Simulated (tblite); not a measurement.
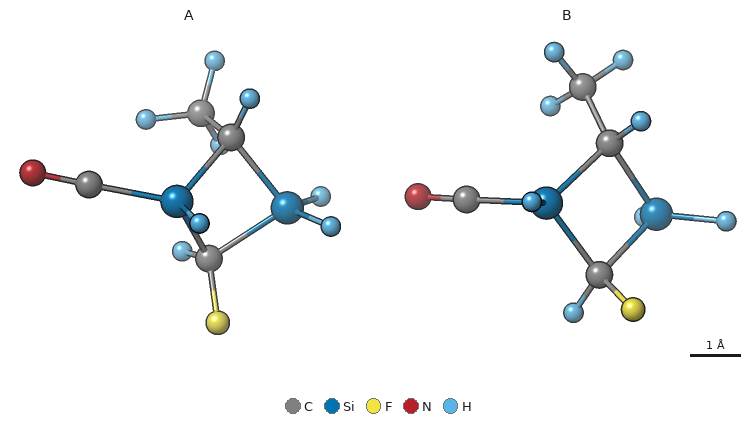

Two geometries of C4H8FNSi2, drawn at one scale. One is the start of a relaxation, the other its converged end. A ball-and-stick model, seen at a tilt.

All numbers below come from GFN2-xTB geometry optimisation, gas phase in tblite 0.8.0. 

Q: Which of the two is the end point?

A: Structure B is the relaxed one. The atom that moves furthest after the best rigid fit is an H atom (1.79 Å). Largest moves by element: H 1.79 Å, N 1.47 Å, F 1.43 Å, C 0.92 Å, Si 0.59 Å. Some distances before and after: C–Si 1.857 → 1.936 Å, C–Si 1.810 → 1.866 Å, C–Si 1.889 → 1.944 Å, C–H 1.128 → 1.088 Å. Bond angles that change, for instance: F–C–H 115.3° → 105.1°, C–Si–H 110.0° → 119.0°, C–C–Si 108.7° → 117.6°. Groups turn about C–Si by about 50°, C–C by about 45°, C–Si by about 45°. The energy falls by 79.1 kJ/mol in 141 geometry steps. Cost: 1.2 s on 1 thread of Arm Neoverse V1, with other jobs on the host.
